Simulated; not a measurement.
# Convergence of a linear-scaling basis for zinc-blende AlN, displaced supercell (64 atoms)

Wanted: errors and times of a linear-scaling basis for zinc-blende AlN, displaced supercell (64 atoms). A setting counts as converged where the r.m.s. difference of forces stays under 1 % of the r.m.s. force.

Program: an electronic-structure code. Level of theory: Kohn-Sham DFT, PBE, PAW (set soft_2), plane waves. Results are calculated unless marked as measured.

## (1) The structure

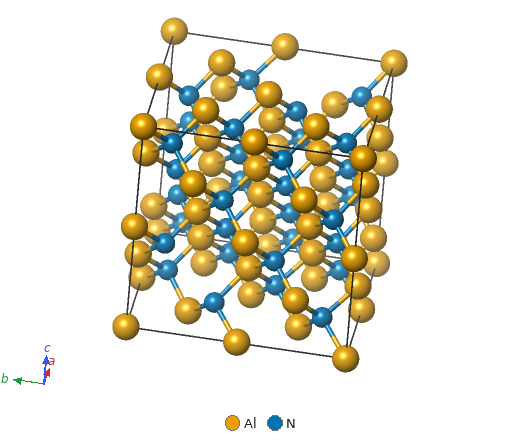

The cell as given, from a free direction (aluminium orange, nitrogen blue). Bonds to atoms that aren't drawn are left out. Some periodic images of atoms are drawn too.

The cell holds 64 atoms: 32 Al and 32 N. Cell: a = 8.761 Å, b = 8.761 Å, c = 8.760 Å, α = 90.0°, β = 90.0°, γ = 88.3°. It derives from AlN (zinc-blende), repeated 2×2×2. Zinc-blende AlN (a = 4.38 Å), 2 x 2 x 2 conventional cells, xy shear strain +3 %; every coordinate displaced by a Gaussian of 0.03 Å.

Coordinates:

```xyz
64
Lattice="8.7600 0.1314 0.0000 0.1314 8.7600 0.0000 0.0000 0.0000 8.7600" Properties=species:S:1:pos:R:3 pbc="T T T"
Al    0.0286    0.0049    8.7481
N     1.0943    1.1932    1.1095
Al    0.0644    2.1883    2.1879
N     1.1312    3.2646    3.2426
Al    2.3136    8.7837    2.1477
N     3.3411    1.1120    3.3102
Al    2.2706    2.2331    8.7388
N     3.3656    3.3881    1.1049
Al    8.7504    0.1426    4.3909
N     1.0557    1.0823    5.4254
Al    0.0455    2.1886    6.5932
N     1.2132    3.2948    7.6192
Al    2.1802    0.0651    6.5669
N     3.3246    1.0903    7.7016
Al    2.2517    2.1409    4.4082
N     3.3562    3.3152    5.4734
Al    8.8188    4.4775    0.0342
N     1.1489    5.4907    1.0807
Al    8.8155    6.6036    2.1576
N     1.2157    7.6424    3.3060
Al    2.2789    4.3932    2.2328
N     3.3910    5.5314    3.2609
Al    2.2741    6.6211    0.0115
N     3.3481    7.6898    1.1229
Al    0.0804    4.3580    4.3753
N     1.2058    5.4903    5.5193
Al    8.8576    6.7432    6.6071
N     1.2658    7.6936    7.6501
Al    2.2597    4.4145    6.5961
N     3.3518    5.5662    7.6248
Al    2.3085    6.6220    4.3454
N     3.4202    7.6936    5.4925
Al    4.6010    8.8233    0.0396
N     5.4713    1.1636    1.1107
Al    4.4223    2.1834    2.2021
N     5.5355    3.3013    3.2543
Al    6.6621    8.8380    2.1692
N     7.7114    1.2076    3.2918
Al    6.6009    2.2662    0.0512
N     7.7301    3.3762    1.0718
Al    4.3886    0.1167    4.4364
N     5.4945    1.1576    5.5137
Al    4.4445    2.2833    6.5609
N     5.4999    3.4036    7.7004
Al    6.5228    0.1711    6.5399
N     7.7006    1.1610    7.6378
Al    6.6013    2.2754    4.3927
N     7.7056    3.3836    5.4679
Al    4.4708    4.4528    0.0089
N     5.5563    5.5677    1.1307
Al    4.4728    6.6305    2.1917
N     5.5804    7.7897    3.3507
Al    6.6053    4.4947    2.2291
N     7.7231    5.6067    3.2754
Al    6.6845    6.6686    0.0086
N     7.8235    7.7831    1.0638
Al    4.5270    4.4404    4.3744
N     5.5782    5.5022    5.4690
Al    4.4373    6.6977    6.5283
N     5.6091    7.7122    7.6725
Al    6.6367    4.4850    6.6294
N     7.7206    5.6384    7.6851
Al    6.7058    6.7112    4.3486
N     7.7689    7.8300    5.5032
```

Limits known from the start: The Brillouin zone is sampled at Γ only, in a cell whose shortest periodic width is 9 Å.

## (2) Plane-wave single point

The first run fixes the reference, at a cutoff of 420 eV.

input.yaml reads:

```yaml
crystal:
  lattice:
    - [8.76, 0.1314, 0.0]
    - [0.1314, 8.76, 0.0]
    - [0.0, 0.0, 8.76]
  atoms:
    - { symbol: Al, position: [0.00326, 0.00051, 0.99864] }
    - { symbol: "N", position: [0.1229, 0.13437, 0.12666] }
    - { symbol: Al, position: [0.00361, 0.24975, 0.24976] }
    - { symbol: "N", position: [0.12357, 0.37082, 0.37016] }
    [... 54 atom lines left out ...]
    - { symbol: Al, position: [0.49518, 0.75715, 0.74524] }
    - { symbol: "N", position: [0.62724, 0.87098, 0.87586] }
    - { symbol: Al, position: [0.7501, 0.50074, 0.75678] }
    - { symbol: "N", position: [0.87189, 0.63057, 0.87729] }
    - { symbol: Al, position: [0.75418, 0.75481, 0.49642] }
    - { symbol: "N", position: [0.87365, 0.88073, 0.62822] }
kpoints:
  mp_grid: { grid: [1, 1, 1] }
hamiltonian:
  xc: pbe
scf:
  occupations: { method: fermi_dirac, width: 0.025 }
output:
  forces: true
  stress: true
  populations: true
  dos:
    method: { smearing: { sigma: 0.15 } }
    de: 0.1
    projected: { site_lists: { Al: [Al], "N": ["N"] } }
  eigenvalues: true
  write_density: true
  write_potential: true
  volumetric_format: npy
```

Run with:

```console
> dft run input.yaml --threads 4 --pin off --max-ram 8192MiB --backend cpu --events-out ev --progress --plain --runs-dir out
```

Numbers of over 12 decimals in the logs are rounded to 6 here.

The log of the run:

```text
Engine: dft, aarch64-unknown-linux-gnu
Pseudopotentials: kind: paw
Pseudopotential: Al, paw, valence charge 3, recommended cutoff 420 eV (normal), Al.paw
Pseudopotential: N, paw, valence charge 5, recommended cutoff 420 eV (normal), N.paw
[... 5 lines on functional and potentials left out ...]
Crystal: 64 atoms, lattice volume = 672.070 Å³
Basis set: ecut = 420 eV, 13177 PW (Γ), exchange–correlation on 120×120×120 points (8 copies of the dense FFT grid, shifted against one another)
Bands: 192, of which v1, the nominal top of the filled ones, is band 128 counted from 1 (127 counted from 0)
Symmetry: 1 space group operations
Space group: P1 (ITA 1), of the structure as read, at distance tolerance 8.8e-5 Å
k-points: 1
[... 5 lines on functional and potentials left out ...]
Initial density: superposition of atomic densities (neutral atoms: chi_scale 0, normalization atom), corrected by the library's trained network
Initial wavefunctions: pseudopotential atomic-orbital guess
Functional: x = pbe(κ = 0.804, μ = 0.219515), c = pbe(β = 0.066725)
SCF iter   1: F=—  HF=-29571.351932 eV  |F-HF|=—  |Δ(HF+E_count)|=         —  Δρ=1.92e-3  dr2=2.67e-2  ethr=1.77e-3  ⟨swp⟩=6.0  Hψ=879  notcnv=0  defer=31
preconditioner: auto → Resta (q_TF=auto, 2.323 Å⁻¹)  ε∞=4.0  [insulator: Δε(μ)=3.103 eV  Ē_g=13.147 eV  σ=0.025 eV  W_gap=1.00  n_scr=146 (ndim 8)  ℏωp=22.9 eV  f_vac=0.000  D(μ)=0.00/eV (n_scr^D=0)  ε∞_Penn≈4.0]
SCF iter   2: F=—  HF=-29571.346056 eV  |F-HF|=—  |Δ(HF+E_count)|=   5.88e-3  Δρ=6.12e-4  dr2=1.57e-3  ethr=1.04e-5  ⟨swp⟩=2.0  Hψ=349  notcnv=0  defer=51
SCF iter   3: F=—  HF=-29571.346920 eV  |F-HF|=—  |Δ(HF+E_count)|=   8.64e-4  Δρ=3.09e-4  dr2=4.44e-4  ethr=6.12e-7  ⟨swp⟩=2.0  Hψ=228  notcnv=0  defer=51
SCF iter   4: F=—  HF=-29571.347235 eV  |F-HF|=—  |Δ(HF+E_count)|=   3.15e-4  Δρ=6.15e-5  dr2=2.28e-5  ethr=1.73e-7  ⟨swp⟩=2.0  Hψ=228  notcnv=0  defer=51
SCF iter   5: F=—  HF=-29571.347714 eV  |F-HF|=—  |Δ(HF+E_count)|=   4.79e-4  Δρ=2.32e-5  dr2=3.25e-6  ethr=8.90e-9  ⟨swp⟩=2.0  Hψ=260  notcnv=0  defer=51
SCF iter   6: F=—  HF=-29571.347714 eV  |F-HF|=—  |Δ(HF+E_count)|=   6.90e-7  Δρ=6.25e-6  dr2=2.42e-7  ethr=1.27e-9  ⟨swp⟩=2.0  Hψ=224  notcnv=0  defer=51
SCF iter   7: F=-29571.347715 eV  HF=-29571.347715 eV  |F-HF|=3.15e-8  |Δ(HF+E_count)|=   1.19e-7  Δρ=2.78e-6  dr2=5.22e-8  ethr=3.91e-11  ⟨swp⟩=29.0  Hψ=1793  notcnv=0
SCF 1 converged in 7 iterations: F = -29571.347715 eV  dr2 = 5.22e-8
  greatest PAW one-centre occupation: 0.792 electrons in one spin orbital (limit 2), on the N atom at site 41 (counted from 0), in its partial waves of l = 0
SCF converged after 7 iterations
Free energy (F): -29571.347715 eV
Harris-Foulkes:  -29571.347715 eV  (|F-HF|=3.15e-8)
Internal energy: -29571.347715 eV  (E = F + TS)
E sigma→0 (E₀):  -29571.347715 eV
Fermi energy:    8.584912 eV
--- Per-component energies (eV) ---
  E_band       = 480.658621
  E_kinetic    = 5100.917268
  E_local      = -7177.176896  (includes V_loc(G=0)·N_el)
  E_nonlocal   = 1774.398096
  E_hartree    = 2489.595741
  E_xc         = -3256.407331
  E_vxc        = -3451.570709  (∫ρ·V_xc dr)
  E_paw        = -19045.959548  (= ΣΔE_a)
  E_vpaw       = -745.102376  (= ΣTr[D̂ρ^β])
  E_aug_tail   = 0.003131  (compensation charges beyond the density's cutoff)
  E_ewald      = -9456.718175
  E_smearing   = -0.000000  (= −TS)
  E_closure    = 0.000000  (closes the sum)
  Σ components = -29571.347715   (vs F -29571.347715, Δ=0.00e0)
--- Forces (eV/Å), atoms counted from 1 ---
  atom   1  Al     0.10770619     0.01499470     0.35988688
  atom   2  N      1.12429038    -1.47415822    -1.18938135
  atom   3  Al    -1.16421381     0.14037855     0.65364859
  atom   4  N      0.77991046     0.45366879     1.00567980
  atom   5  Al    -0.58381272     0.18096203     1.27505321
  atom   6  N     -0.67488384     0.11574427    -0.81088011
  atom   7  Al    -0.05847733     0.15225336     0.76078064
  atom   8  N      0.03071843    -1.25244433    -0.13937452
  atom   9  Al    -0.13714266    -1.01634297    -0.48282872
  atom  10  N      1.26053045     0.61873786     1.00780599
  atom  11  Al    -0.17330216     0.00787700    -0.38683632
  atom  12  N     -1.20110378    -0.26894044     0.73981260
  atom  13  Al     0.36458617    -0.61693164     0.12689897
  atom  14  N      0.33737902     0.75766929    -0.70824317
[...]
atom  63  Al    -0.43165205    -0.30290724     1.56275159
  atom  64  N      0.01357555    -0.49740838    -0.54224105
  max |Σ_I F_I| component: 3.22e-5 eV/Å
--- Stress (GPa, compression-positive) ---
        4.105401      -6.584099       0.420085
       -6.584103       3.922228       0.073328
        0.420088       0.073325       3.999049
  P = ⅓ Tr σ = 4.0089 GPa (40.089 kbar)
--- Band table (eV) ---
  k-point 0: bands = ["-8.0650", "-7.1138", "-7.0798", "-6.9588", [... 176 levels ...], "17.0213", "17.0316", "17.1044", "17.1276", "17.2008", "17.5932", "17.6324", "17.8047", "17.8555", "17.8872", "17.9240", "17.9616"]
--- Löwdin populations: 64 sites ---
  site symbol       q [e]
     0     Al      1.9241
     1      N      6.0189
     2     Al      1.9097
[...]
63      N      6.0150
  spilling = 0.007548 (of n_electrons = 256.000000)
```

Wall time 4 s (4 threads of Arm Neoverse V2, shared host); peak memory 0.68 GiB.

In the SCF lines HF is the Harris–Foulkes energy and dr2 the Hartree energy of the density residual, in eV; the loop may stop once dr2 is under the threshold and the program's other checks hold. Hψ counts applications of the Hamiltonian.

The run gave:

```yaml
free_energy: -29571.3477 eV
free_energy_per_atom: -462.0523 eV/atom
scf_cycles: 7
pressure: 4.009 GPa
r_m_s_force_component: 0.7631 eV/Å
longest_force: 3.108 eV/Å
fermi_energy: 8.585 eV
spacing_of_highest_filled_and_lowest_empty_level: 3.072 eV
spilling_of_the_projection: 0.007548
```

The r.m.s. force component of 0.76 eV/Å and the pressure of 4.0 GPa set the scale for the differences below.

## (3) Support functions medium

The cell is solved in localised support functions.

This step: Kohn-Sham DFT, PBE, PAW (set soft_2), localised support functions (medium).

input.yaml, the sections that differ from step 2:

```yaml
scf:
  occupations: { method: fermi_dirac, width: 0.025 }
  eigensolver: { kind: { support_functions: { accuracy: medium } } }
  max_iter: 150
output:
  forces: true
  eigenvalues: true
# crystal, kpoints, hamiltonian: as in step 2
```

The log of the run:

```text
Warning: scf.eigensolver.kind.support_functions: disabling space-group detection — the functions' gradient is summed over unrotated k-points, so no spatial operation reduces the k-mesh or symmetrises the density; time reversal is kept, so that k and −k are solved as one point where they differ and the mesh holds both, and exact exchange and, on two spinor components, a DFT+U term hold to it where the run has them: [...]
settings of this run that can trade accuracy for cost: scf.eigensolver.kind.support_functions [...]
[...]
Crystal: 64 atoms, lattice volume = 672.070 Å³
Basis set: ecut = 420 eV, 13177 PW (Γ), exchange–correlation on 128×128×128 points (8 copies of the dense FFT grid, shifted against one another)
Bands: 154, of which v1, the nominal top of the filled ones, is band 128 counted from 1 (127 counted from 0)
Symmetry: 1 space group operations
k-points: 1
[...]
SCF iter   1: F=—  HF=-29580.538469 eV  |F-HF|=—  |Δ(HF+E_count)|=         —  Δρ=1.40e-1  dr2=1.59e2  ethr=1.00e-1
[...]
SCF iter  10: F=—  HF=-29571.518635 eV  |F-HF|=—  |Δ(HF+E_count)|=   8.82e-4  Δρ=2.47e-5  dr2=2.92e-6  ethr=2.22e-9  κ⁻¹=2.0e-8(r=7)
SCF iter  11: F=-29571.518635 eV  HF=-29571.518635 eV  |F-HF|=7.22e-8  |Δ(HF+E_count)|=   6.22e-7  Δρ=5.63e-6  dr2=1.46e-7  ethr=1.14e-9
SCF 1 converged in 11 iterations: F = -29571.522053 eV  dr2 = 1.46e-7
[...]
SCF converged after 11 iterations
Stability not checked: this state was not tested for a lower state beside it, because the mixer in use, unlike msr1, does not test its closes by its own steps (another_mixer; see scf.mixing.algorithm and scf.lower_state_search)
Free energy (F): -29571.522053 eV
[...]
Internal energy: -29571.522053 eV  (E = F + TS)
E sigma→0 (E₀):  -29571.522053 eV
Fermi energy:    8.584832 eV
[...]
Σ components = -29571.522053   (vs F -29571.522053, Δ=0.00e0)
--- Forces (eV/Å), atoms counted from 1 ---
  atom   1  Al     0.10772142     0.01462660     0.35979709
  atom   2  N      1.12518820    -1.47494581    -1.18949681
  atom   3  Al    -1.16452657     0.14043019     0.65376550
  atom   4  N      0.77965312     0.45409410     1.00593764
[...]
atom  64  N      0.01398522    -0.49799140    -0.54211910
  max |Σ_I F_I| component: 2.08e-3 eV/Å
--- Band table (eV) ---
[...]
```

Run time: 45 s. Hardware: 4 threads; peak memory 2.2 GiB.

The program notes that the band table was not solved further than the SCF left it and it switched symmetry off.

Keys that differ from the reference: support_functions.accuracy = "medium" and scf.max_iter = 150.

Forces differ from the reference by 0.28 meV/Å r.m.s., 0.037 % of their size, well within a tolerance of 1 %; the energy by -2.7 meV/atom.

## (4) Support functions low

With localised support functions most steps grow linearly with size, though the diagonalisation grows faster unless the density matrix is cut; this run measures error and cost at this size.

This step: Kohn-Sham DFT, PBE, PAW (set soft_2), localised support functions (low).

input.yaml, the sections that differ from step 3:

```yaml
scf:
  occupations: { method: fermi_dirac, width: 0.025 }
  eigensolver: { kind: { support_functions: { accuracy: low } } }
  max_iter: 150
# crystal, kpoints, hamiltonian, output: as in step 3
```

The log of the run:

```text
[...]
Crystal: 64 atoms, lattice volume = 672.070 Å³
Basis set: ecut = 420 eV, 13177 PW (Γ), exchange–correlation on 128×128×128 points (8 copies of the dense FFT grid, shifted against one another)
Bands: 154, of which v1, the nominal top of the filled ones, is band 128 counted from 1 (127 counted from 0)
Symmetry: 1 space group operations
k-points: 1
[...]
SCF iter   1: F=—  HF=-29580.538469 eV  |F-HF|=—  |Δ(HF+E_count)|=         —  Δρ=1.40e-1  dr2=1.59e2  ethr=1.00e-1
[...]
SCF iter   8: F=—  HF=-29571.516158 eV  |F-HF|=—  |Δ(HF+E_count)|=   3.65e-3  Δρ=1.14e-4  dr2=4.20e-5  ethr=6.11e-8  κ⁻¹=2.7e-7(r=6)
SCF iter   9: F=-29571.517750 eV  HF=-29571.517754 eV  |F-HF|=3.88e-6  |Δ(HF+E_count)|=   1.60e-3  Δρ=3.21e-5  dr2=5.67e-6  ethr=1.64e-8
SCF 1 converged in 9 iterations: F = -29571.522052 eV  dr2 = 5.67e-6
[...]
SCF converged after 9 iterations
[...]
Free energy (F): -29571.522052 eV
[...]
Internal energy: -29571.522052 eV  (E = F + TS)
E sigma→0 (E₀):  -29571.522052 eV
Fermi energy:    8.585089 eV
[...]
Σ components = -29571.522052   (vs F -29571.522052, Δ=0.00e0)
--- Forces (eV/Å), atoms counted from 1 ---
  atom   1  Al     0.10778518     0.01456673     0.35979254
  atom   2  N      1.12520040    -1.47489977    -1.18949201
  atom   3  Al    -1.16464059     0.14036675     0.65378128
  atom   4  N      0.77966148     0.45409927     1.00594722
[...]
atom  64  N      0.01395322    -0.49795378    -0.54205686
  max |Σ_I F_I| component: 3.61e-3 eV/Å
--- Band table (eV) ---
[...]
```

Elapsed: 42 s, on 4 threads; peak memory 2.2 GiB.

Keys that differ from the reference: support_functions.accuracy = "low" and scf.max_iter = 150.

Forces differ from the reference by 0.28 meV/Å r.m.s., 0.037 % of their size, well within a tolerance of 1 %; the energy by -2.7 meV/atom.

## (5) Support functions high

With localised support functions most steps grow linearly with size, though the diagonalisation grows faster unless the density matrix is cut; this run measures error and cost at this size.

This step: Kohn-Sham DFT, PBE, PAW (set soft_2), localised support functions (high).

input.yaml, the sections that differ from step 4:

```yaml
scf:
  occupations: { method: fermi_dirac, width: 0.025 }
  eigensolver: { kind: { support_functions: { accuracy: high } } }
  max_iter: 150
# crystal, kpoints, hamiltonian, output: as in step 4
```

The log of the run:

```text
[...]
Crystal: 64 atoms, lattice volume = 672.070 Å³
Basis set: ecut = 420 eV, 13177 PW (Γ), exchange–correlation on 144×144×144 points (8 copies of the dense FFT grid, shifted against one another)
Bands: 154, of which v1, the nominal top of the filled ones, is band 128 counted from 1 (127 counted from 0)
Symmetry: 1 space group operations
k-points: 1
[...]
SCF iter   1: F=—  HF=-29582.467519 eV  |F-HF|=—  |Δ(HF+E_count)|=         —  Δρ=1.41e-1  dr2=1.62e2  ethr=1.00e-1
[...]
SCF iter  12: F=—  HF=-29571.523952 eV  |F-HF|=—  |Δ(HF+E_count)|=   2.04e-6  Δρ=6.01e-6  dr2=1.83e-7  ethr=2.64e-10  κ⁻¹=7.2e-7(r=7)
SCF iter  13: F=-29571.523953 eV  HF=-29571.523953 eV  |F-HF|=3.57e-10  |Δ(HF+E_count)|=   8.66e-7  Δρ=7.57e-7  dr2=5.14e-9  ethr=7.13e-11
SCF 1 converged in 13 iterations: F = -29571.523955 eV  dr2 = 5.14e-9
[...]
SCF converged after 13 iterations
[...]
Free energy (F): -29571.523955 eV
[...]
Internal energy: -29571.523955 eV  (E = F + TS)
E sigma→0 (E₀):  -29571.523955 eV
Fermi energy:    8.584817 eV
[...]
Σ components = -29571.523955   (vs F -29571.523955, Δ=0.00e0)
--- Forces (eV/Å), atoms counted from 1 ---
  atom   1  Al     0.10771917     0.01490239     0.35981300
  atom   2  N      1.12517920    -1.47510004    -1.18965079
  atom   3  Al    -1.16448626     0.14058257     0.65375839
  atom   4  N      0.77973622     0.45416477     1.00601948
[...]
atom  64  N      0.01401958    -0.49815399    -0.54229048
  max |Σ_I F_I| component: 1.47e-4 eV/Å
--- Band table (eV) ---
[...]
```

It took 2.3 min on 4 threads; peak memory 3.8 GiB.

Keys that differ from the reference: support_functions.accuracy = "high" and scf.max_iter = 150.

Forces differ from the reference by 0.29 meV/Å r.m.s., 0.039 % of their size, well within a tolerance of 1 %; the energy by -2.8 meV/atom.

## (6) Support functions medium, radius 3.35 Å

The radius confines each support function; a larger one gives more freedom and more work per atom.

This step: Kohn-Sham DFT, PBE, PAW (set soft_2), localised support functions (medium).

input.yaml, the sections that differ from step 5:

```yaml
scf:
  occupations: { method: fermi_dirac, width: 0.025 }
  eigensolver: { kind: { support_functions: { accuracy: medium, radius: 3.35 } } }
  max_iter: 150
# crystal, kpoints, hamiltonian, output: as in step 5
```

The log of the run:

```text
[...]
Crystal: 64 atoms, lattice volume = 672.070 Å³
Basis set: ecut = 420 eV, 13177 PW (Γ), exchange–correlation on 128×128×128 points (8 copies of the dense FFT grid, shifted against one another)
Bands: 154, of which v1, the nominal top of the filled ones, is band 128 counted from 1 (127 counted from 0)
Symmetry: 1 space group operations
k-points: 1
[...]
SCF iter   1: F=—  HF=-29578.970881 eV  |F-HF|=—  |Δ(HF+E_count)|=         —  Δρ=1.39e-1  dr2=1.58e2  ethr=1.00e-1
[...]
SCF iter  10: F=—  HF=-29571.516561 eV  |F-HF|=—  |Δ(HF+E_count)|=   1.26e-3  Δρ=2.58e-5  dr2=3.23e-6  ethr=2.80e-9  κ⁻¹=2.2e-8(r=7)
SCF iter  11: F=-29571.516560 eV  HF=-29571.516560 eV  |F-HF|=3.07e-9  |Δ(HF+E_count)|=   7.98e-7  Δρ=4.45e-6  dr2=7.10e-8  ethr=1.26e-9
SCF 1 converged in 11 iterations: F = -29571.522053 eV  dr2 = 7.10e-8
[...]
SCF converged after 11 iterations
[...]
Free energy (F): -29571.522053 eV
[...]
Internal energy: -29571.522053 eV  (E = F + TS)
E sigma→0 (E₀):  -29571.522053 eV
Fermi energy:    8.584807 eV
[...]
Σ components = -29571.522053   (vs F -29571.522053, Δ=0.00e0)
--- Forces (eV/Å), atoms counted from 1 ---
  atom   1  Al     0.10771771     0.01471471     0.35980180
  atom   2  N      1.12519580    -1.47490655    -1.18935944
  atom   3  Al    -1.16457927     0.14045951     0.65381625
  atom   4  N      0.77980096     0.45429718     1.00600882
[...]
atom  64  N      0.01412198    -0.49781701    -0.54210835
  max |Σ_I F_I| component: 3.52e-3 eV/Å
--- Band table (eV) ---
[...]
```

Elapsed: 44 s, on 4 threads; peak memory 2.1 GiB.

Keys that differ from the reference: support_functions.accuracy = "medium", support_functions.radius = 3.35 and scf.max_iter = 150.

Forces differ from the reference by 0.31 meV/Å r.m.s., 0.040 % of their size, well within a tolerance of 1 %; the energy by -2.7 meV/atom.

(Continued in part 2 of 3.)

[Logs are printed without paths, hosts, clocks, repeated set-up lines and the standing remarks that a program may print on its own settings, such as how far it seeks lower states.]

[Hosts, paths, dates, database ids (printed as entryN), source tags and the programs' standing remarks are cut or masked in the printed files.]
